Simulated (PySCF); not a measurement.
C$_{3}$H$_{10}$F$_{2}$N$_{2}$Si

```xyz
18

C     2.3945   -1.1242    0.1389
N     0.9785   -0.8775    0.0188
Si    0.2949    0.5882   -0.5342
N     0.4685    1.7337    0.7463
C    -1.5773    0.3661   -0.7789
C    -2.2469   -0.2927    0.3910
F    -1.9136   -1.6094    0.4780
F    -3.6068   -0.2813    0.2634
H     2.5937   -1.7639    1.0009
H     2.8106   -1.6067   -0.7517
H     2.9105   -0.1781    0.2820
H     0.4551   -1.7319   -0.0855
H     0.8395    1.0452   -1.8295
H     0.0823    2.6580    0.6414
H     1.3486    1.7862    1.2332
H    -1.7945   -0.2189   -1.6704
H    -2.0389    1.3412   -0.9122
H    -2.0076    0.1724    1.3570
```

Geometry: GFN2-xTB.

Theory: PBE0/pcSseg-1, SCF density, gas phase, non-relativistic (PySCF).

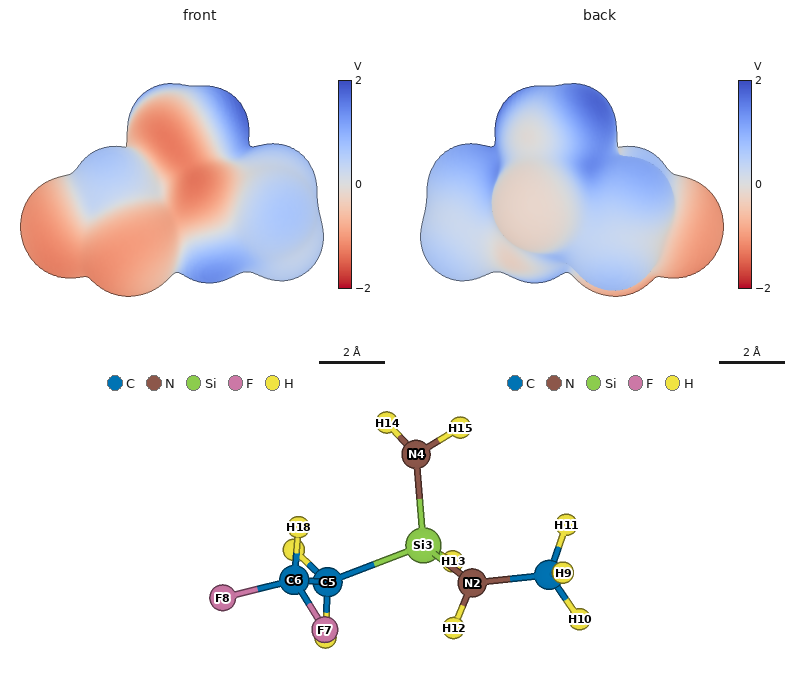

Figure 1. The electrostatic potential painted on the density surface at 0.002 e/bohr³, seen from the front and from behind; red is negative and blue positive. The bare structure is drawn below in the same view.

**Which sites attract a positive test charge, and which a negative one?**

A positive charge is drawn to the negative regions and a negative charge to the positive ones. The most negative region (about −1.3 V, or −30 kcal/mol for a unit charge) lies over N2 and N4, the most positive (about +1.7 V, or +39 kcal/mol for a unit charge) over H14 and H15.

**What dipole moment does the calculation give?**

Its dipole moment is 3.16 D.

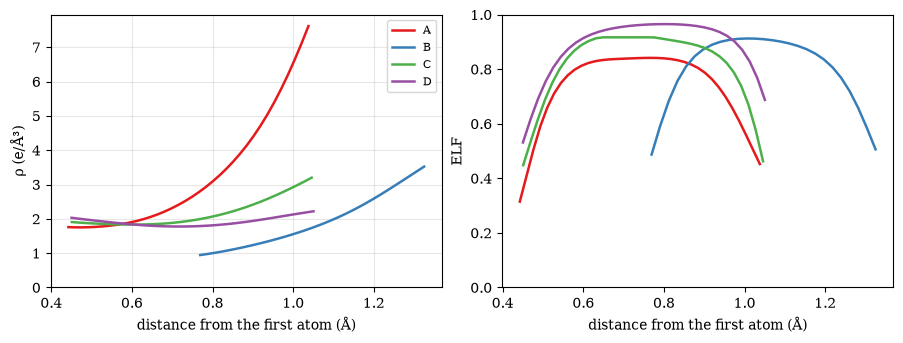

Figure 2. Total electron density and ELF along straight lines between neighbouring atoms. The curves leave out the atomic cores.

**Which curve belongs to which contact (C–C, C–F, C–N and Si–N)? The first atom named is at distance zero.**

Curve A: C–F (1.36 Å): the density is about 2.2 e/Å³ at the midpoint, with its minimum of 1.8 e/Å³ about 0.5 Å from C; the ELF peaks at about 0.85 between the atoms (a shared but strongly polarised pair). Curve B: Si–N (1.71 Å): the density is about 1.1 e/Å³ at the midpoint; the ELF peaks at about 0.90 between the atoms (a polar covalent bond). Curve C: C–N (1.44 Å): the density is about 1.9 e/Å³ at the midpoint; the ELF peaks at about 0.90 between the atoms: a covalent bond. Curve D: C–C (1.50 Å): the density is about 1.8 e/Å³ at the midpoint; the ELF peaks at about 0.95 between the atoms: a covalent bond.

Time and hardware: the PBE0/pcSseg-1 NMR shielding run behind this (18 atoms in its input) took 61 s on one thread of Arm Neoverse N1, with a peak memory of 0.85 GiB. The host was shared with other jobs, which can slow a run.
